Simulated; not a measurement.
```xyz
6
charge -1, multiplicity 1
C     0.4702   -0.8729    0.7395
Si    1.0923   -2.0360    1.7251
Si   -0.2059    0.3839   -0.3253
H    -1.3604   -0.0548   -1.1944
H     0.7603    0.9779   -1.3225
H    -0.7564    1.6020    0.3776
```

Describe the molecule in this file.

Formula CH3Si2(-). Coordination: 1 C linear; 1 Si tetrahedral.

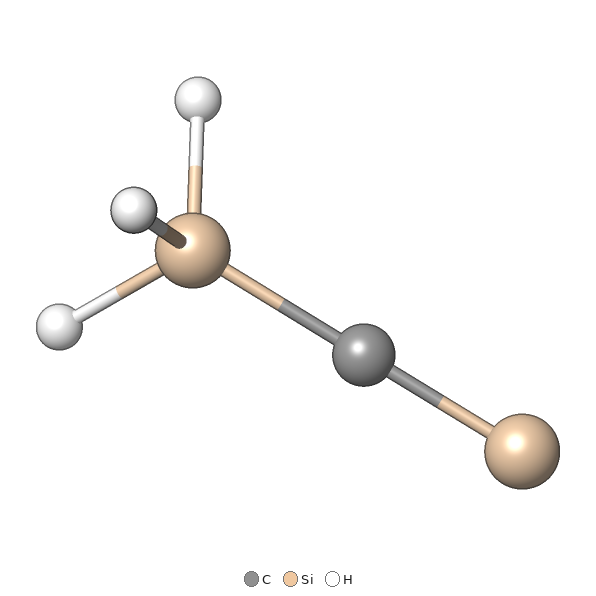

(Drawn from a calculation with the program.)

Cost: the wB97M-V/def2-TZVPPD run behind this (6 atoms in its input) needed 8.5 s of wall time on 2 threads of Arm Neoverse V2. The host was shared, and the program was a development build.
